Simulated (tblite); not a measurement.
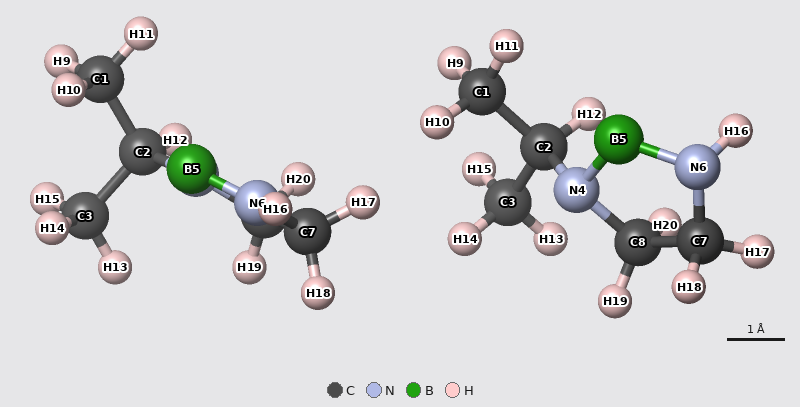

Two geometries of C5H12BN2 (multiplicity 2), drawn at one scale. One is the start of a relaxation, the other its converged end. Style: ball-and-stick. Shown from a free direction.

Method: tblite, GFN2-xTB geometry optimisation, gas phase. 

Q: Which one is relaxed?

A: The left one is the relaxed one. The atom that moves furthest after the best rigid fit is H16 (2.39 Å). By element the largest moves are H 2.39 Å, N 0.98 Å, C 0.77 Å, B 0.70 Å. Among the contacts that change: B5–N6 1.508 → 1.400 Å, C2–N4 1.490 → 1.442 Å, C1–H10 1.118 → 1.087 Å, N6–H16 1.033 → 1.004 Å. Among the angles between lasting bonds that change: B5–N6–H16 106.8° → 131.4°, C2–N4–B5 112.9° → 131.3°, B5–N4–C8 100.6° → 111.0°. Over 116 geometry steps the energy falls by 120.7 kJ/mol. The run took 0.78 s on 1 thread of Arm Neoverse V1, on a shared host.
